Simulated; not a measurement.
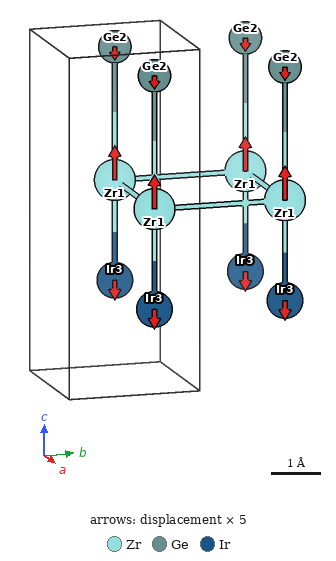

A relaxation of solid ZrGeIr (a generated structure, set up in P4mm) (coarse preliminary run). The starting structure is drawn; red arrows show the displacements (the part carried along by the change of the cell is left out), 5 times their true length.

The picture is a ball-and-stick view of the cell of the calculation, repeated 2 × 2 × 1 with one cell outlined, seen slightly off an axis.

Theory: DFT PBE, scalar-relativistic, plane waves, PAW.

Input file:
```yaml
crystal:
  lattice:
    - [2.83016198, 0.0, 0.0]
    - [0.0, 2.83016198, 0.0]
    - [0.0, 0.0, 7.26363348]
  atoms:
    - { symbol: Zr, position: [0.5, 0.5, 0.58799545] }
    - { symbol: Ge, position: [0.5, 0.5, 0.97838793] }
    - { symbol: Ir, position: [0.5, 0.5, 0.29447819] }
basis:
  ecutwfc: 420
kpoints:
  mp_grid: { grid: [6, 6, 4] }
hamiltonian:
  xc: pbe
scf:
  occupations: { method: gaussian, width: 0.1 }
  lower_state_search: "off"
output:
  forces: true
  stress: true
  eigenvalues: true
relax:
  adjacent_minimum: "off"
  f_tol: 0.04
  max_steps: 70
  cell: { stress_tol: 0.4 }
```

Command:
```bash
dft run input.yaml --threads 1 --pin off --max-ram 2560MiB --backend cpu --events-out ev --progress --plain --runs-dir out
```

### Which element moves most?

Zirconium: up to 0.15 Å, against 0.09 Å for iridium.

### What did the optimiser do to the structure, and how much energy did it gain?

The largest move relative to the cell is that of Zr1, 0.15 Å along +c. By element the largest moves are Zr 0.15 Å, Ir 0.09 Å, Ge 0.06 Å. The drawn cell changes as follows: a = b unchanged at 2.830 Å, c 7.264 → 7.654 Å (+5.4 %); the volume changes by +5.4 %. Some distances before and after: Zr1–Ir3 2.132 → 2.487 Å, Ge2–Ir3 2.296 → 2.391 Å, Zr1–Ge2 2.836 → 2.776 Å. The space group stays P4mm (No. 99). Over 5 accepted moves (6 points after the start) the energy falls by 0.941 eV per cell of the calculation. Largest force component: 5.9 eV/Å at the start, 0.016 eV/Å at the end. The pressure goes from 18.63 to 0.11 GPa. At 1 point the geometry stayed and the basis and grid were re-selected for the new cell (energy shift of 1.0 meV per cell of the calculation at most each time).

Limits of the set-up: the k-point mesh is coarse for a cell with partly filled bands.

Cost: the PBE cell relaxation behind this (3 atoms in its input) needed 40 s of wall time on one thread of Intel Xeon Platinum 8259CL (Skylake/Cascade Lake), with a peak memory of 0.41 GiB. The host was shared, and the program was a development build.
